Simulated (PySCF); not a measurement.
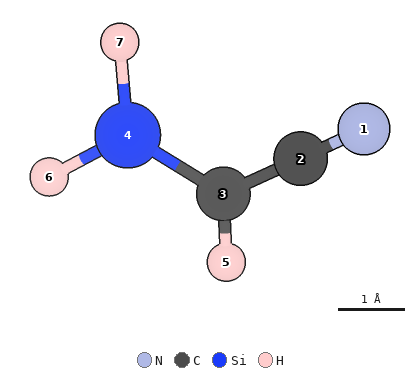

*The input geometry (ball-and-stick view, seen at a tilt; atoms are numbered from 1 in the order of the input).*

Bond lengths as drawn: C–C 1.41 Å, C–H 1.09 Å, C–N 1.16 Å, C–Si 1.71 Å and H–Si 1.47 Å.

**Run report: C₂H₃NSi, single-point calculation**

The run: single-point calculation of C₂H₃NSi, SMILES N#CC=[SiH2]. Method and program: RKS wB97M-V/def2-TZVPP, density fitting (PySCF 2.14.0).

The geometry is a minimum found at another level. The geometry comes from this level: PBE0-D4/def2-TZVP.

## Input file
```python
import json, numpy as np
from pyscf import gto, scf, dft, mp, cc
EV, BOHR = 27.211386245988, 0.529177210903
mol = gto.M(atom="""
N 1.034795 -2.327815 0.805514
C 0.764292 -1.212881 0.662459
C 0.427555 0.138852 0.479232
Si -0.712208 0.680958 -0.679144
H 0.932189 0.855979 1.119470
H -1.010140 2.118812 -0.814506
H -1.430884 -0.244165 -1.573387
""", basis="def2-tzvpp", charge=0, spin=0, max_memory=4335, verbose=0)
def mean_field(mol, dm=None):
    mf = dft.RKS(mol, xc="wb97m-v").density_fit()
    mf.conv_tol = 1e-9; mf.grids.level = 4
    mf.kernel(dm0=dm)
    if not mf.converged: mf = mf.newton().run(mf.mo_coeff, mf.mo_occ)
    assert mf.converged
    return mf
def d4(mol):
    return 0.0, np.zeros((7, 3))
def energy_and_gradient(mol, dm=None):
    mf = mean_field(mol, dm); e, g = d4(mol)
    return mf, (mf.e_tot + e) * EV, (mf.nuc_grad_method().kernel()[:7] + g) * EV / BOHR
out = {}
mf = mean_field(mol); e = d4(mol)[0]
out.update(energy=(mf.e_tot + e) * EV, converged=True, dispersion=e * EV)
out['s2'] = mf.spin_square()[0]; out['nelec'] = mol.nelec
print(f"Total energy {out['energy']:.6f} eV, <S^2> {out['s2']:.4f}")
json.dump(out, open("out.json", "w"), default=float)
```

Hardware: 2 threads of Oxide Virtual Turin-like, 27 GiB of memory available, shared host.

Run as:
```bash
OMP_NUM_THREADS=2 python run.py
```

## The program's output
```
Total energy -11488.085028 eV, <S^2> 0.0000
```

## Summary

- outcome: converged
- total energy: −11488.0850 eV
- wall time: 5.4 min (CPU time 9.9 min)
- peak memory: 0.94 GiB
